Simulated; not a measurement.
# (InSb)3(CdTe)1 [001] superlattice, started as zinc blende: relaxing the cell for a phonon run

Wanted: the relaxed cell of (InSb)3(CdTe)1 [001] superlattice, started as zinc blende.

Method: DFT PBEsol, scalar-relativistic, plane waves, PAW.

The structure was built from a prototype and need not be the compound's stable phase.

### 1. Starting point

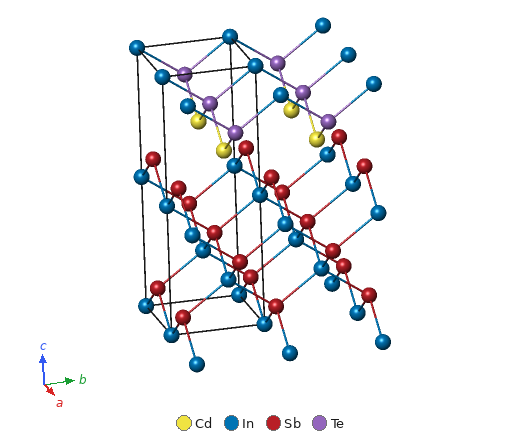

The starting structure, seen slightly off an axis (cadmium yellow, indium blue, antimony red, tellurium purple). 2×2×1 cells are drawn. Some periodic images of atoms are drawn too.

Structure file:

```cif
data_structure
_symmetry_space_group_name_H-M 'Pmm2'
_symmetry_Int_Tables_number 25
_cell_length_a 4.5821
_cell_length_b 4.5821
_cell_length_c 12.9600
_cell_angle_alpha 90.000
_cell_angle_beta 90.000
_cell_angle_gamma 90.000
_cell_volume 272.10
loop_
_atom_site_label
_atom_site_type_symbol
_atom_site_symmetry_multiplicity
_atom_site_Wyckoff_symbol
_atom_site_fract_x
_atom_site_fract_y
_atom_site_fract_z
_atom_site_occupancy
Cd1 Cd 1 d 0.50000 0.50000 0.75000 1
In1 In 1 a 0.00000 0.00000 0.00000 1
In2 In 1 d 0.50000 0.50000 0.25000 1
In3 In 1 a 0.00000 0.00000 0.50000 1
Sb1 Sb 1 c 0.50000 0.00000 0.12500 1
Sb2 Sb 1 b 0.00000 0.50000 0.37500 1
Sb3 Sb 1 c 0.50000 0.00000 0.62500 1
Te1 Te 1 b 0.00000 0.50000 0.87500 1
```

### 2. A coarse first look

A quick single point on a coarse mesh tells whether the cell has a gap and how far it is from rest, which sets the k mesh and smearing that follow.

Contents of input.yaml:

```yaml
crystal:
  lattice:
    - [3.24, 3.24, 0.0]
    - [-3.24, 3.24, 0.0]
    - [0.0, 0.0, 12.96]
  atoms:
    - { symbol: Cd, position: [0.5, 0.5, 0.75] }
    - { symbol: In, position: [0.0, 0.0, 0.0] }
    - { symbol: In, position: [0.5, 0.5, 0.25] }
    - { symbol: In, position: [0.0, 0.0, 0.5] }
    - { symbol: Sb, position: [0.5, 0.0, 0.125] }
    - { symbol: Sb, position: [0.0, 0.5, 0.375] }
    - { symbol: Sb, position: [0.5, 0.0, 0.625] }
    - { symbol: Te, position: [0.0, 0.5, 0.875] }
kpoints:
  mp_grid: { grid: [4, 4, 2] }
hamiltonian:
  xc: pbesol
scf:
  occupations: { method: gaussian, width: 0.1 }
output:
  forces: true
  stress: true
  eigenvalues: true
```

Run with:

```bash
$ dft run input.yaml --threads 4 --pin off --max-ram 14336MiB --backend cpu --events-out ev --progress --plain --runs-dir out
```

Numbers of over 12 decimals in the logs are rounded to 6 here.

Output:

```text
Engine: dft, x86_64-unknown-linux-gnu
Pseudopotentials: kind: paw
Pseudopotential: Cd, paw, valence charge 20, recommended cutoff 420 eV (normal), Cd.paw
Pseudopotential: In, paw, valence charge 13, recommended cutoff 420 eV (normal), In.paw
Pseudopotential: Sb, paw, valence charge 15, recommended cutoff 420 eV (normal), Sb.paw
[...]
k-point 0: bands = [... 56 lower, 6.3242, 7.0249, 7.3091, 7.3561, 7.6691, 8.5669, 8.6619, 9.0761, ... 6 higher]
  k-point 1: bands = [... 56 lower, 6.5618, 6.5866, 7.0478, 7.4483, 8.2871, 8.5848, 8.7627, 9.0809, ... 6 higher]
  k-point 2: bands = [... 56 lower, 5.9765, 6.3211, 6.3599, 7.1551, 8.6687, 8.9132, 9.1237, 9.4300, ... 6 higher]
  k-point 17: bands = [... 56 lower, 4.9832, 5.0994, 5.1571, 5.5161, 9.0856, 9.2977, 9.4773, 9.5663, ... 6 higher]
[key lines of the parts left out:]
SCF converged after 8 iterations
Free energy (F): -50886.755595 eV
Fermi energy:    7.589882 eV
P = ⅓ Tr σ = 1.0400 GPa (10.400 kbar)
```

Run time: 6.2 s. Hardware: 4 threads of Intel Xeon Platinum 8375C at 2.90GHz (Ice Lake), shared host; peak memory 0.89 GiB.

This step gave:

```yaml
pressure: 1.040 GPa
volume_per_atom: 34.01 Å³
gap_on_the_k_mesh: 0 eV
```

The coarse mesh shows no gap and a pressure of 1.0 GPa.

### 3. Coarse relaxation

The start is far from rest, so a relaxation with loose tolerances brings it close first.

Edit input.yaml of step 2 so:

```diff
@@ -24 +24,6 @@
   eigenvalues: true
+relax:
+  adjacent_minimum: "off"
+  f_tol: 0.05
+  max_steps: 80
+  cell: { stress_tol: 0.5 }
```

Output:

```text
[...]
Crystal: 8 atoms, lattice volume = 272.098 Å³
Basis set: ecut = 420 eV, 5363 PW (Γ), exchange–correlation on 64×64×180 points (8 copies of the dense FFT grid, shifted against one another)
Bands: 72, of which v1, the nominal top of the filled ones, is band 60 counted from 1 (59 counted from 0)
Symmetry: 4 space group operations
[...]
k-points: 18 of 32
[...]
- [3.283825, 3.283825, 0]
    - [-3.298649, 3.298649, 0]
    - [0, 0, 12.887365]
  atoms:
    - { symbol: Cd, position: [0.5, 0.5, 0.738885] }
    - { symbol: In, position: [0, 0, 0.00406441] }
    - { symbol: In, position: [0.5, 0.5, 0.253377] }
    - { symbol: In, position: [0, 0, 0.502813] }
    - { symbol: Sb, position: [0.500000, 0, 0.126461] }
    - { symbol: Sb, position: [0, 0.5, 0.376202] }
    - { symbol: Sb, position: [0.500000, 0, 0.625243] }
    - { symbol: Te, position: [0, 0.5, 0.872954] }
[key lines of the parts left out:]
SCF converged after 4 iterations
Free energy (F): -50886.849021 eV
Fermi energy:    7.122851 eV
P = ⅓ Tr σ = -0.0801 GPa (-0.801 kbar)
```

The job ended after 23 s (4 threads; peak memory 0.95 GiB).

Step by step:

| step | energy less that of the first step (eV) | largest force component (eV/Å) | pressure (GPa) | volume (Å³) |
| --- | --- | --- | --- | --- |
| 1 | 0.0000 | 0.6894 | 1.04 | 272.10 |
| 2 | -0.0460 | 0.5692 | -0.35 | 281.76 |
| 3 | -0.0922 | 0.0360 | -0.08 | 279.20 |
| 4* | -0.0934 | 0.0360 | -0.08 | 279.20 |

Relaxation steps marked * repeat the geometry before them on a plane-wave basis chosen anew for their cell, so energy and pressure can jump there.

The run keeps the 4 symmetry operations that it works with, so distortions that break them were not tested.

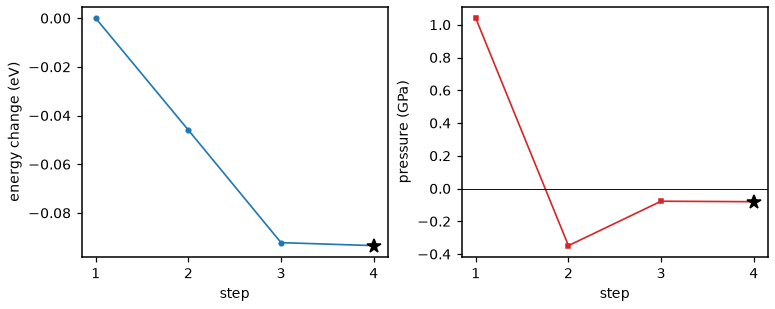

Energy and pressure along the relaxation. Stars mark steps on a basis chosen anew.

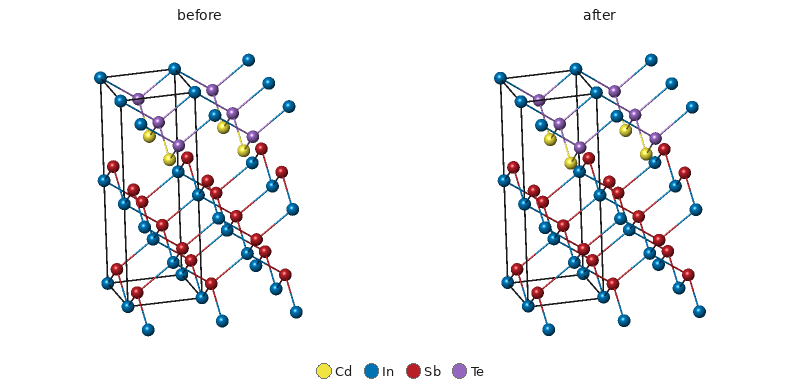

Before and after, at one scale.

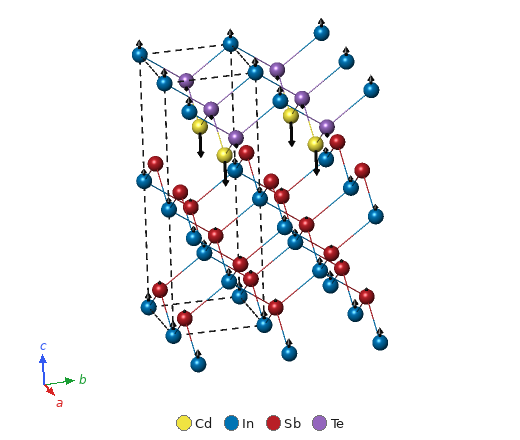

Displacements in the relaxation, exaggerated, measured against the changing cell; the longest in the cell stands for 0.14 Å. 2×2×1 cells are drawn. Some periodic images of atoms are drawn too.

| conventional cell, symmetrised | before | after | change |
| --- | --- | --- | --- |
| a (Å) | 4.582 | 4.644 | +1.4 % |
| b (Å) | 4.582 | 4.665 | +1.8 % |
| c (Å) | 12.960 | 12.887 | -0.6 % |
| volume (Å³/atom) | 34.01 | 34.90 | +2.6 % |

The atoms that moved most (Å, as changes of fractional coordinates times the final cell):

```
atom     dx     dy      dz  length
 Cd1  0.000  0.000  -0.143   0.143
 In2  0.000  0.000   0.052   0.052
 In3  0.000  0.000   0.044   0.044
 In4  0.000  0.000   0.036   0.036
 Te8  0.000  0.000  -0.026   0.026
 Sb5  0.000  0.000   0.019   0.019
 Sb6  0.000  0.000   0.015   0.015
```

Final coordinates:

```cif
data_structure
_symmetry_space_group_name_H-M 'P 1'
_symmetry_Int_Tables_number 1
_cell_length_a 4.6440
_cell_length_b 4.6650
_cell_length_c 12.8874
_cell_angle_alpha 90.000
_cell_angle_beta 90.000
_cell_angle_gamma 90.000
_cell_volume 279.20
loop_
_atom_site_label
_atom_site_type_symbol
_atom_site_fract_x
_atom_site_fract_y
_atom_site_fract_z
_atom_site_occupancy
Cd1 Cd 0.50000 0.50000 0.73889 1
In2 In 0.00000 0.00000 0.00406 1
In3 In 0.50000 0.50000 0.25338 1
In4 In 0.00000 0.00000 0.50281 1
Sb5 Sb 0.50000 0.00000 0.12646 1
Sb6 Sb 0.00000 0.50000 0.37620 1
Sb7 Sb 0.50000 0.00000 0.62524 1
Te8 Te 0.00000 0.50000 0.87295 1
```

A gap read on the k-mesh alone can miss the band edges.

Numbers from this step:

* pressure: -0.08010 GPa
* volume per atom: 34.90 Å³
* gap on the k-mesh: 0.1404 eV
* direct gap on mesh: 0.1746 eV

In this step the volume went from 34.01 to 34.90 Å³/atom.

### 4. Bringing the structure to rest, k-mesh 6×6×4, smearing width 0.01 eV

Harmonic phonons are second derivatives at a point where the forces vanish, and they are wanted at zero stress, so atoms and cell are relaxed first.

Contents of input.yaml:

```yaml
crystal:
  lattice:
    - [3.283824787, 3.283824787, 0.0]
    - [-3.2986489196, 3.2986489196, 0.0]
    - [0.0, 0.0, 12.8873645674]
  atoms:
    - { symbol: Cd, position: [0.5, 0.5, 0.7388851799] }
    - { symbol: In, position: [0.0, 0.0, 0.0040644135] }
    - { symbol: In, position: [0.5, 0.5, 0.2533771758] }
    - { symbol: In, position: [0.0, 0.0, 0.502813275] }
    - { symbol: Sb, position: [0.5, 0.0, 0.1264613263] }
    - { symbol: Sb, position: [0.0, 0.5, 0.3762016956] }
    - { symbol: Sb, position: [0.5, 0.0, 0.625243019] }
    - { symbol: Te, position: [0.0, 0.5, 0.8729539149] }
kpoints:
  mp_grid: { grid: [6, 6, 4] }
hamiltonian:
  xc: pbesol
scf:
  occupations: { method: gaussian, width: 0.01 }
output:
  forces: true
  stress: true
  eigenvalues: true
relax:
  adjacent_minimum: "off"
  f_tol: 0.005
  max_steps: 80
  cell: { stress_tol: 0.05 }
```

Output:

```text
[...]
Crystal: 8 atoms, lattice volume = 279.197 Å³
Basis set: ecut = 420 eV, 5459 PW (Γ), exchange–correlation on 64×64×180 points (8 copies of the dense FFT grid, shifted against one another)
Bands: 72, of which v1, the nominal top of the filled ones, is band 60 counted from 1 (59 counted from 0)
Symmetry: 4 space group operations
[...]
k-points: 48 of 144 (time reversal used)
[...]
SCF iter   1: F=—  HF=-50887.003831 eV  |F-HF|=—  |Δ(HF+E_count)|=         —  Δρ=3.69e-3  dr2=6.41e-2  ethr=1.77e-3  ⟨swp⟩=6.6  Hψ=12860  notcnv=0  defer=17
[...]
SCF iter   9: F=-50886.989114 eV  HF=-50886.989114 eV  |F-HF|=1.38e-8  |Δ(HF+E_count)|=   1.40e-7  Δρ=1.48e-6  dr2=9.78e-9  ethr=8.33e-11  ⟨swp⟩=10.9  Hψ=15464  notcnv=0
SCF 1 converged in 9 iterations: F = -50886.989114 eV  dr2 = 9.78e-9
[...]
relax step   1: F+E_penalty+E_count = -50886.98911435 eV  Δ(F+E_penalty+E_count) = +0.000e0 eV  max|allowed force component| = 8.923e-2 eV/Å  Δτ_max = 0.0000 Å  P = -0.232 GPa  Ω = 279.197 Å³  (9 SCF iters, dr2 threshold 1.00e-7 eV, accepted)
Crystal: 8 atoms, lattice volume = 276.571 Å³
Basis set: ecut = 420 eV, 5427 PW (Γ), exchange–correlation on 64×64×180 points (8 copies of the dense FFT grid, shifted against one another)
[...]
SCF iter   6: F=-50886.991022 eV  HF=-50886.991022 eV  |F-HF|=1.87e-7  |Δ(HF+E_count)|=   5.49e-7  Δρ=5.87e-6  dr2=4.42e-7  ethr=4.15e-10  ⟨swp⟩=7.0  Hψ=14338  notcnv=0
SCF 2 converged in 6 iterations: F = -50886.991022 eV  dr2 = 4.42e-7
relax step   2: F+E_penalty+E_count = -50886.99102222 eV  Δ(F+E_penalty+E_count) = -1.908e-3 eV  max|allowed force component| = 1.005e-1 eV/Å  Δτ_max = 0.0332 Å  P = +0.154 GPa  Ω = 276.571 Å³  energy of the carried Pulay correction = +4.856e-4 eV  (6 SCF iters, dr2 threshold 4.98e-7 eV, accepted)
Crystal: 8 atoms, lattice volume = 277.493 Å³
[...]
SCF iter   5: F=-50886.992711 eV  HF=-50886.992711 eV  |F-HF|=7.06e-8  |Δ(HF+E_count)|=   3.23e-7  Δρ=7.87e-6  dr2=2.42e-7  ethr=5.26e-10  ⟨swp⟩=8.0  Hψ=15896  notcnv=0
SCF 3 converged in 5 iterations: F = -50886.992711 eV  dr2 = 2.42e-7
relax step   3: F+E_penalty+E_count = -50886.99271070 eV  Δ(F+E_penalty+E_count) = -1.688e-3 eV  max|allowed force component| = 6.218e-3 eV/Å  Δτ_max = 0.0202 Å  P = +0.021 GPa  Ω = 277.493 Å³  energy of the carried Pulay correction = +3.145e-4 eV  (5 SCF iters, dr2 threshold 6.32e-7 eV, accepted)
[...]
relax step   4: F+E_penalty+E_count = -50886.99269473 eV  Δ(F+E_penalty+E_count) = +1.597e-5 eV  max|allowed force component| = 1.561e-2 eV/Å  Δτ_max = 0.0034 Å  P = -0.012 GPa  Ω = 277.725 Å³  energy of the carried Pulay correction = +2.716e-4 eV  (7 SCF iters, dr2 threshold 2.42e-9 eV, accepted)
[...]
relax step   5: F+E_penalty+E_count = -50886.99273988 eV  Δ(F+E_penalty+E_count) = -4.514e-5 eV  max|allowed force component| = 1.153e-3 eV/Å  Δτ_max = 0.0022 Å  P = -0.002 GPa  Ω = 277.660 Å³  energy of the carried Pulay correction = +2.837e-4 eV  (5 SCF iters, dr2 threshold 1.52e-8 eV, accepted)
[...]
SCF iter   1: F=—  HF=-50886.992373 eV  |F-HF|=—  |Δ(HF+E_count)|=         —  Δρ=2.37e-5  dr2=7.70e-8  ethr=1.98e-7  ⟨swp⟩=4.4  Hψ=23303  notcnv=0
eigensolver tolerance schedule: the retry pair's looser diagonalisation over-reported the residual by 3087.64 of it (diagonalisation noise at 0.25 of the residual, at the tolerance the schedule requests for it); recorded, not acted on — ethr = c·dr2/N_el stays at c = 1.0e-1
[...]
SCF iter   2: F=—  HF=-50886.992454 eV  |F-HF|=—  |Δ(HF+E_count)|=   8.11e-5  Δρ=1.20e-5  dr2=2.14e-8  ethr=6.42e-11  ⟨swp⟩=3.1  Hψ=8510  notcnv=0
[...]
SCF iter   6: F=-50886.992460 eV  HF=-50886.992460 eV  |F-HF|=5.09e-11  |Δ(HF+E_count)|=  1.46e-11  Δρ=5.29e-8  dr2=1.42e-11  ethr=1.00e-12  ⟨swp⟩=4.0  Hψ=10154  notcnv=0
SCF 6 converged in 6 iterations: F = -50886.992460 eV  dr2 = 1.42e-11
relax step   6: F+E_penalty+E_count = -50886.99245981 eV  Δ(F+E_penalty+E_count) = +2.801e-4 eV  max|allowed force component| = 1.146e-3 eV/Å  Δτ_max = 0.0000 Å  P = -0.002 GPa  Ω = 277.660 Å³  stress off target by 5.06e-3 GPa  SCF on the basis re-selected at this cell (its energy is not comparable with the rows above)  (6 SCF iters)
basis re-selected at this cell: Δ(F+E_penalty+E_count) = +2.801e-4 eV, ΔP = +0.000 GPa vs the last step (what re-selecting the basis moved, of the pressure what is left beyond the Pulay correction that the steps carried, after the strain that the cell walked since its last selection, with what the two solves' SCF thresholds leave and, on support functions, any second-order correction that the steps lacked; it is no m [...]
SCF converged after 6 iterations
Free energy (F): -50886.992460 eV
[...]
Internal energy: -50886.992459 eV  (E = F + TS)
E sigma→0 (E₀):  -50886.992459 eV
Entropy (-TS):   -0.000001 eV (-0.000 meV/atom)
Fermi energy:    7.222388 eV
[...]
--- Forces (eV/Å), atoms counted from 1 ---
  atom   1  Cd     0.00000000    -0.00000000     0.00113234
  atom   2  In     0.00000000     0.00000000    -0.00043490
  atom   3  In     0.00000000     0.00000000     0.00114617
  atom   4  In     0.00000000     0.00000000    -0.00074292
  atom   5  Sb    -0.00000000     0.00000000    -0.00000709
  atom   6  Sb    -0.00000000     0.00000000    -0.00071124
  atom   7  Sb    -0.00000000    -0.00000000    -0.00020968
  atom   8  Te    -0.00000000     0.00000000    -0.00017341
  max |Σ_I F_I| component: 7.38e-7 eV/Å
--- Stress (GPa, compression-positive) ---
       -0.002208      -0.002847       0.000000
       -0.002847      -0.002208      -0.000000
        0.000000      -0.000000      -0.001201
  P = ⅓ Tr σ = -0.0019 GPa (-0.019 kbar)
--- Band table (eV; the first three rows and the last of 48) ---
  k-point 0: bands = [... 56 lower, 5.9798, 6.7065, 7.0055, 7.0613, 7.2575, 8.3353, 8.3747, 8.7957, ... 8 higher]
  k-point 1: bands = [... 56 lower, 6.0749, 6.1245, 6.8778, 7.1470, 7.6780, 8.3319, 8.3509, 8.8001, ... 8 higher]
  k-point 2: bands = [... 56 lower, 6.2759, 6.3377, 6.6734, 7.0146, 8.0747, 8.2909, 8.4165, 8.7829, ... 8 higher]
  k-point 47: bands = [... 56 lower, 4.7553, 4.8612, 4.9107, 5.2641, 8.7931, 9.0231, 9.3046, 9.3116, ... 8 higher]
--- Relaxed structure (5 steps of the walk, 5 accepted, 1 SCFs on fresh bases) ---
[...]
cell:  # Å, volume = 277.6597 Å³
    - [3.265202, 3.265202, 0]
    - [-3.285053, 3.285053, 0]
    - [0, 0, 12.942865]
  atoms:
    - { symbol: Cd, position: [0.500000, 0.5, 0.738518] }
    - { symbol: In, position: [0, 0, 0.0034517] }
    - { symbol: In, position: [0.500000, 0.5, 0.252864] }
    - { symbol: In, position: [0, 0, 0.503045] }
    - { symbol: Sb, position: [0.5, 0, 0.126302] }
    - { symbol: Sb, position: [0, 0.5, 0.376460] }
    - { symbol: Sb, position: [0.5, 0, 0.626257] }
    - { symbol: Te, position: [0, 0.5, 0.873102] }
```

Elapsed: 94 s, on 4 threads; peak memory 1.3 GiB; 6.2 min of CPU time.

Step by step:

```
step  energy less that of the first step (eV)  largest force component (eV/Å)  pressure (GPa)  volume (Å³)
   1                                   0.0000                          0.0892           -0.23       279.20
   2                                  -0.0019                          0.1005            0.15       276.57
   3                                  -0.0036                          0.0062            0.02       277.49
   4                                  -0.0036                          0.0156           -0.01       277.73
   5                                  -0.0036                          0.0012            0.00       277.66
  6*                                  -0.0033                          0.0011            0.00       277.66
```

Relaxation steps marked * repeat the geometry before them on a plane-wave basis chosen anew for their cell, so energy and pressure can jump there.

Forces are held to the 4 operations that the run works with; a distortion that breaks them can't arise in this run.

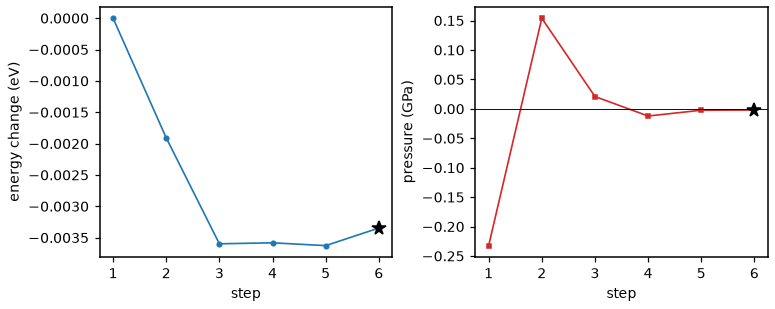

Energy and pressure along the relaxation. Stars mark steps on a basis chosen anew.

| conventional cell, symmetrised | before | after | change |
| --- | --- | --- | --- |
| a (Å) | 4.644 | 4.618 | -0.6 % |
| b (Å) | 4.665 | 4.646 | -0.4 % |
| c (Å) | 12.887 | 12.943 | +0.4 % |
| volume (Å³/atom) | 34.90 | 34.71 | -0.6 % |

The atoms that moved most (Å, as changes of fractional coordinates times the final cell):

```csv
atom,dx,dy,dz,length
Sb7,0.000,0.000,0.013,0.013
In2,0.000,0.000,-0.008,0.008
In3,0.000,0.000,-0.007,0.007
```

Numbers from this step:

| Item | Value |
| --- | --- |
| pressure | -0.001872 GPa |
| volume per atom | 34.71 Å³ |
| gap on the k-mesh | 0.04264 eV |
| direct gap on mesh | 0.1962 eV |

In this step the volume went from 34.90 to 34.71 Å³/atom.

(Part 1 of 2 ends here.)

[Logs are printed without paths, hosts, clocks, repeated set-up lines and the standing remarks that a program may print on its own settings, such as how far it seeks lower states.]

[Hosts, paths, dates, database ids (printed as entryN), source tags and the programs' standing remarks are cut or masked in the printed files.]
